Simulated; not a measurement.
```xyz
5
charge 0, multiplicity 1
F     0.6869    1.1707    0.1630
C     0.1500   -0.0667    0.0766
Br   -1.5341   -0.5104   -0.7664
H     0.8077   -0.7136   -0.5004
H    -0.0497   -0.4515    1.0746
```

Geometry: moved along internal coordinates away from the minimum.

Describe the molecule in this file.

Formula CH₂BrF. Its SMILES string is `FCBr`. Among its groups: C–F bond, C–Br bond.

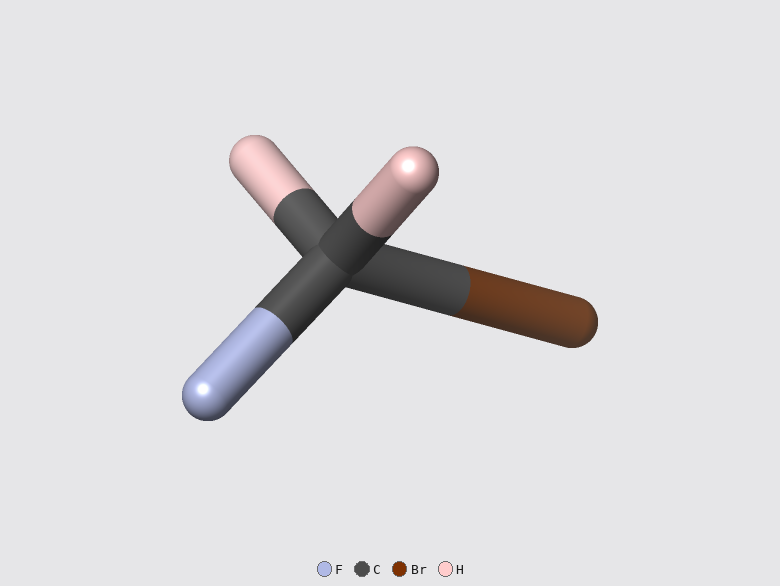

Simulated data, not a measurement (program: the program).

The run behind this (5 atoms in its input) needed 1.3 s of wall time on 2 threads (processor not recorded). The program was a development build.
